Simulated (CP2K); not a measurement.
# Methylpyrazine: C 1s absorption

Methylpyrazine (C₅H₆N₂) as a free molecule: its C 1s excitations, computed by linear-response time-dependent DFT in CP2K (PBE with 45 % exact exchange, aug-cc-pVDZ basis) at a relaxed geometry; the core level is corrected by the GW2X method. Each line is drawn as a Gaussian of 0.6 eV full width. Dashed lines mark the ionisation thresholds.

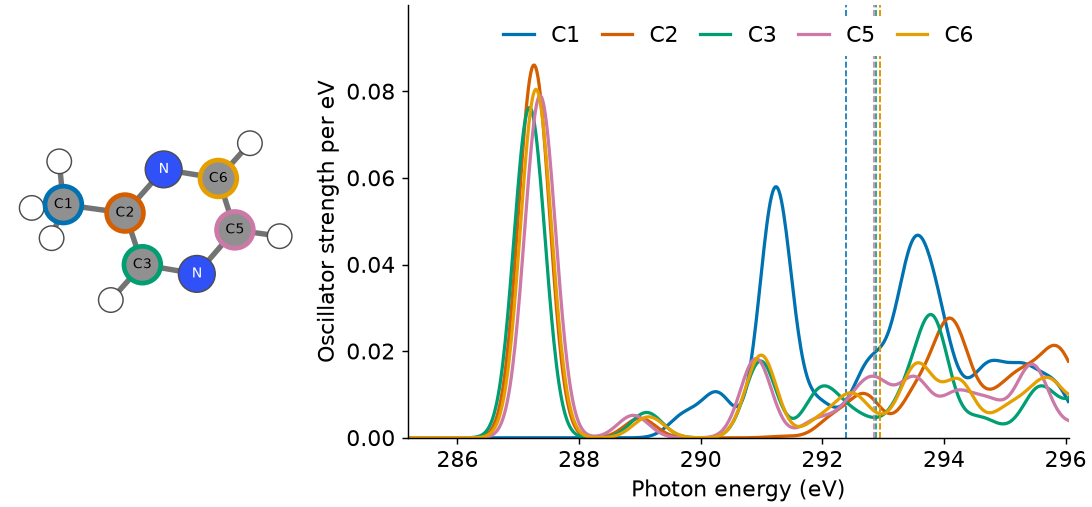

The first maxima lie at 287.2 eV for C3 (bonded to C, N and H), 287.3 eV for C2 (bonded to two C and N), 287.3 eV for C6 (bonded to C, N and H), 287.4 eV for C5 (bonded to C, N and H) and 290.2 eV, a weak one, for C1 (bonded to C and three H). The levels of C3, C6 and C2 are the deepest, with ionisation energies near 293.0 eV, against 292.4 eV for C1. C 1s lines computed in this way lie anywhere from about right to 2.5 eV too high, depending on the molecule; vibrations are left out. Lines above the threshold stand for a continuum and depend on the basis set.

Measured cost: 56 s on 2 threads of Arm Neoverse V1, shared host (CP2K, core-level spectrum, PBEh(45%), all-electron, C5H6N2, 13 atoms, basis aug-cc-pVDZ).
